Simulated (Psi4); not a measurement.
**SiH$_{3}$F: geometry relaxation (part 1 of 2)**

System: SiH$_{3}$F.
Method: SVWN-RPA/6-31+G*, RKS (Psi4 1.11).

The geometry comes from this level: PBE0-D4/def2-TZVP.

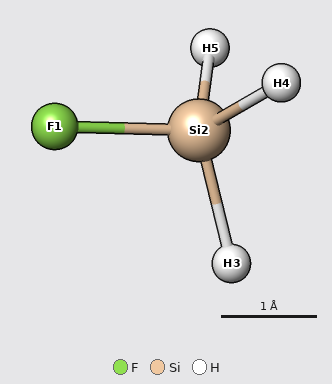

The starting structure (ball-and-stick view, seen at a tilt; atoms are numbered from 1 in the order of the input). Bond lengths as drawn: F–Si 1.60 Å and H–Si 1.48 Å.

**Input file (run.py)**
```python
import numpy as np
from ase.calculators.psi4 import Psi4
from ase import Atoms
from ase.optimize import FIRE

a = Atoms(['F', 'Si', 'H', 'H', 'H'], positions=[
    [-1.274600, 0.162800, 0.858000],
    [0.043300, -0.019300, -0.030700],
    [-0.367800, -0.192600, -1.443700],
    [0.768600, -1.217900, 0.451600],
    [0.880500, 1.193400, 0.123400],
])
calc = Psi4(atoms=a, method='svwn', basis='6-31+G*', memory='1600MB', num_threads=1, charge=0, multiplicity=1, label='psi4-calc', reference='rks')
a.calc = calc

opt = FIRE(a)
done = opt.run(fmax=0.01, steps=40)
print('converged:', done)
for s, p in zip(a.symbols, a.positions):
    print(f'{s:2s} {p[0]:12.6f} {p[1]:12.6f} {p[2]:12.6f}')
```

Hardware: 1 thread of AMD EPYC (Zen 3), 192 GiB of memory available, shared host.

Launch command:
```bash
python run.py
```

**The program's output**
```
gradient() will perform analytic gradient computation.

   => Loading Basis Set <=

    Name: 6-31+G*
    Role: ORBITAL
    Keyword: BASIS

         ---------------------------------------------------------
                                   SCF
                              RKS Reference
                        1 Threads,   1525 MiB Core
         ---------------------------------------------------------

  ==> Geometry <==

    Molecular point group: c1
    Full point group: C1

    Geometry (in Angstrom), charge = 0, multiplicity = 1:

       Center              X                  Y                   Z               Mass
    ------------   -----------------  -----------------  -----------------  -----------------
         F           -0.852415619742     0.117795728007     0.574832951558    18.998403162730
         SI           0.484953903630    -0.067015721081    -0.327032890112    27.976926534650
         H            0.066432434703    -0.241439192188    -1.750993745052     1.007825032230
         H            1.213624301633    -1.276502472715     0.162270145636     1.007825032230
         H            1.326562257547     1.157723557033    -0.169054752165     1.007825032230

  Running in c1 symmetry.

  Rotational constants: A =      2.76565  B =      0.46242  C =      0.46242 [cm^-1]
  Rotational constants: A =  82912.15782  B =  13863.10589  C =  13863.07296 [MHz]
  Nuclear repulsion =   62.240311421551922

  Charge       = 0
  Multiplicity = 1
  Electrons    = 26
  Nalpha       = 13
  Nbeta        = 13

  ==> Algorithm <==

  SCF Algorithm Type is DF.
  DIIS enabled.
  MOM disabled.
  Fractional occupation disabled.
  Guess Type is SAD.
  Energy threshold   = 1.00e-08
  Density threshold  = 1.00e-08
  Integral threshold = 1.00e-12

  ==> Primary Basis <==

  Basis Set: 6-31+G*
    Blend: 6-31+G*
    Number of shells: 24
    Number of basis functions: 48
    Number of Cartesian functions: 48
    Spherical Harmonics?: false
    Max angular momentum: 2

  ==> DFT Potential <==

   => LibXC <=

    Version 7.1.2

   => Composite Functional: SVWN <=

    Slater exchange
    Vosko, Wilk & Nusair (VWN5_RPA)

    Deriv               =              1
    GGA                 =          FALSE
    Meta                =          FALSE

    Exchange Hybrid     =          FALSE
    MP2 Hybrid          =          FALSE

   => Exchange Functionals <=

    1.0000         XC_LDA_X

   => Correlation Functionals <=

    1.0000   XC_LDA_C_VWN_RPA

   => LibXC Density Thresholds  <==

    XC_LDA_C_VWN_RPA:  1.00E-15
    XC_LDA_X:  1.00E-15

   => Molecular Quadrature <=

    Radial Scheme          =       TREUTLER
    Pruning Scheme         =           NONE
    Nuclear Scheme         =       TREUTLER

    Blocking Scheme        =         OCTREE
    BS radius alpha        =              1
    Pruning alpha          =              1
    Radial Points          =             75
    Spherical Points       =            302
    Total Points           =         110277
    Total Blocks           =            879
    Max Points             =            256
    Max Functions          =             48
    Weights Tolerance      =       1.00E-15

   => Loading Basis Set <=

    Name: (6-31+G* AUX)
    Role: JKFIT
    Keyword: DF_BASIS_SCF

  ==> Integral Setup <==

  DFHelper Memory: AOs need 0.007 GiB; user supplied 1.083 GiB.
  SCF_SUBTYPE=INCORE selected. In-core MEM_DF algorithm will be used.
  Using in-core AOs.

  ==> MemDFJK: Density-Fitted J/K Matrices <==

    J tasked:                   Yes
    K tasked:                    No
    wK tasked:                   No
    Memory [MiB]:              1108
    Algorithm:                 Core
    Schwarz Cutoff:           1E-12
    Mask sparsity (%):       0.0868
    Fitting Condition:        1E-10

   => Auxiliary Basis Set <=

  Basis Set: (6-31+G* AUX)
    Blend: HEAVY-AUG-CC-PVDZ-JKFIT
    Number of shells: 95
    Number of basis functions: 326
    Number of Cartesian functions: 326
    Spherical Harmonics?: false
    Max angular momentum: 3

  Cached 100.0% of DFT collocation blocks in 0.035 [GiB].

  Minimum eigenvalue in the overlap matrix is 2.1046719001E-03.
  Reciprocal condition number of the overlap matrix is 3.2339745414E-04.
    Using symmetric orthogonalization.

  ==> Pre-Iterations <==

  SCF Guess: Superposition of Atomic Densities via on-the-fly atomic UHF (no occupation information).

   -------------------------
    Irrep   Nso     Nmo
   -------------------------
     A         48      48
   -------------------------
    Total      48      48
   -------------------------

  ==> Iterations <==

                           Total Energy        Delta E     RMS |[F,P]|

   @DF-RKS iter SAD:  -389.46964376302998   -3.89470e+02   0.00000e+00
   @DF-RKS iter   1:  -389.77458770638168   -3.04944e-01   8.90310e-03 ADIIS/DIIS
   @DF-RKS iter   2:  -389.60524088190795    1.69347e-01   1.80664e-02 ADIIS/DIIS
   @DF-RKS iter   3:  -389.85056705858727   -2.45326e-01   1.96099e-03 ADIIS/DIIS
   @DF-RKS iter   4:  -389.85560397091712   -5.03691e-03   3.91721e-04 ADIIS/DIIS
   @DF-RKS iter   5:  -389.85579309760749   -1.89127e-04   8.83144e-05 DIIS
   @DF-RKS iter   6:  -389.85580211005930   -9.01245e-06   1.00776e-05 DIIS
   @DF-RKS iter   7:  -389.85580219615559   -8.60963e-08   2.14728e-06 DIIS
   @DF-RKS iter   8:  -389.85580220063986   -4.48426e-09   2.26925e-07 DIIS
   @DF-RKS iter   9:  -389.85580220069266   -5.28075e-11   1.42244e-08 DIIS
   @DF-RKS iter  10:  -389.85580220069266    0.00000e+00   4.75558e-10 DIIS
  Energy and wave function converged.

  ==> Post-Iterations <==

   Electrons on quadrature grid:
      Ntotal   =   25.9999956370 ; deviation = -4.363e-06

    Orbital Energies [Eh]
    ---------------------

    Doubly Occupied:

       1A    -65.193042     2A    -24.131230     3A     -5.086635
       4A     -3.530356     5A     -3.525788     6A     -3.525788
       7A     -1.095800     8A     -0.533128     9A     -0.427427
      10A     -0.411723    11A     -0.411723    12A     -0.326304
      13A     -0.326303

    Virtual:

      14A     -0.065846    15A     -0.021974    16A      0.021130
      17A      0.021132    18A      0.029099    19A      0.029100
      20A      0.053520    21A      0.088786    22A      0.197803
      23A      0.197803    24A      0.226308    25A      0.284269
      26A      0.284270    27A      0.290544    28A      0.325318
      29A      0.405600    30A      0.520734    31A      0.520735
      32A      0.597849    33A      0.597851    34A      0.733215
      35A      1.034509    36A      1.044279    37A      1.044282
      38A      1.421365    39A      1.421365    40A      1.490834
      41A      1.742942    42A      1.742957    43A      1.888044
      44A      1.888044    45A      1.925338    46A      2.660108
      47A      2.838426    48A      5.207919

    Final Occupation by Irrep:
              A
    DOCC [    13 ]
    NA   [    13 ]
    NB   [    13 ]

  @DF-RKS Final Energy:  -389.85580220069266

   => Energetics <=

    Nuclear Repulsion Energy =             62.2403114215519224
    One-Electron Energy =                -665.8348321863728643
    Two-Electron Energy =                 244.8456897928459739
    DFT Exchange-Correlation Energy =     -31.1069712287177502
    Empirical Dispersion Energy =           0.0000000000000000
    VV10 Nonlocal Energy =                  0.0000000000000000
    Total Energy =                       -389.8558022006926649

Computation Completed

Properties will be evaluated at   0.000000,   0.000000,   0.000000 [a0]

Properties computed using the SCF density matrix

 Multipole Moments:

 ------------------------------------------------------------------------------------
     Multipole            Electronic (a.u.)      Nuclear  (a.u.)        Total (a.u.)
 ------------------------------------------------------------------------------------

 L = 1.  Multiply by 2.5417464519 to convert [e a0] to [Debye]
 Dipole X            :         -2.7308242            3.2583283            0.5275041
 Dipole Y            :          0.3773832           -0.4502776           -0.0728944
 Dipole Z            :          1.8415317           -2.1972644           -0.3557327
 Magnitude           :                                                    0.6404060

 ------------------------------------------------------------------------------------

	total time  =          2 seconds =       0.03 minutes

         ------------------------------------------------------------
                                   SCF GRAD
         ------------------------------------------------------------

  ==> Geometry <==

    Molecular point group: c1
    Full point group: C1

    Geometry (in Angstrom), charge = 0, multiplicity = 1:

       Center              X                  Y                   Z               Mass
    ------------   -----------------  -----------------  -----------------  -----------------
         F           -0.852415619742     0.117795728007     0.574832951558    18.998403162730
         SI           0.484953903630    -0.067015721081    -0.327032890112    27.976926534650
         H            0.066432434703    -0.241439192188    -1.750993745052     1.007825032230
         H            1.213624301633    -1.276502472715     0.162270145636     1.007825032230
         H            1.326562257547     1.157723557033    -0.169054752165     1.007825032230

  Nuclear repulsion =   62.240311421551922

  ==> Basis Set <==

  Basis Set: 6-31+G*
    Blend: 6-31+G*
    Number of shells: 24
    Number of basis functions: 48
    Number of Cartesian functions: 48
    Spherical Harmonics?: false
    Max angular momentum: 2

  ==> DFJKGrad: Density-Fitted SCF Gradients <==

    Gradient:                    1
    J tasked:                  Yes
    K tasked:                   No
    wK tasked:                  No
    Integrals threads:           1
    Memory [MiB]:             1144
    Schwarz Cutoff:          1E-12
    Fitting Condition:       1E-10

   => Auxiliary Basis Set <=

  Basis Set: (6-31+G* AUX)
    Blend: HEAVY-AUG-CC-PVDZ-JKFIT
    Number of shells: 95
    Number of basis functions: 326
    Number of Cartesian functions: 326
    Spherical Harmonics?: false
    Max angular momentum: 3

  ==> DFT Potential <==

   => LibXC <=

    Version 7.1.2

   => Composite Functional: SVWN <=

    Slater exchange
    Vosko, Wilk & Nusair (VWN5_RPA)

    Deriv               =              1
    GGA                 =          FALSE
    Meta                =          FALSE

    Exchange Hybrid     =          FALSE
    MP2 Hybrid          =          FALSE

   => Exchange Functionals <=

    1.0000         XC_LDA_X

   => Correlation Functionals <=

    1.0000   XC_LDA_C_VWN_RPA

   => LibXC Density Thresholds  <==

    XC_LDA_C_VWN_RPA:  1.00E-15
    XC_LDA_X:  1.00E-15

   => Molecular Quadrature <=

    Radial Scheme          =       TREUTLER
    Pruning Scheme         =           NONE
    Nuclear Scheme         =       TREUTLER

    Blocking Scheme        =         OCTREE
    BS radius alpha        =              1
    Pruning alpha          =              1
    Radial Points          =             75
    Spherical Points       =            302
    Total Points           =         110277
    Total Blocks           =            879
    Max Points             =            256
    Max Functions          =             48
    Weights Tolerance      =       1.00E-15

  -Total Gradient:
     Atom            X                  Y                   Z
    ------   -----------------  -----------------  -----------------
       1       -0.000124839307     0.000017487956     0.000084403758
       2       -0.000035972972     0.000004361635     0.000024157324
       3        0.000010475201    -0.000024495895    -0.000155000596
       4        0.000108216297    -0.000112142725     0.000013207459
       5        0.000118695837     0.000099841458    -0.000015140211

	total time  =          0 seconds =       0.00 minutes
```

Time and hardware: the Psi4 run behind this (5 atoms in its input) needed 71 s on one thread of AMD EPYC 7R43 (Zen 3). The machine was shared with other jobs.
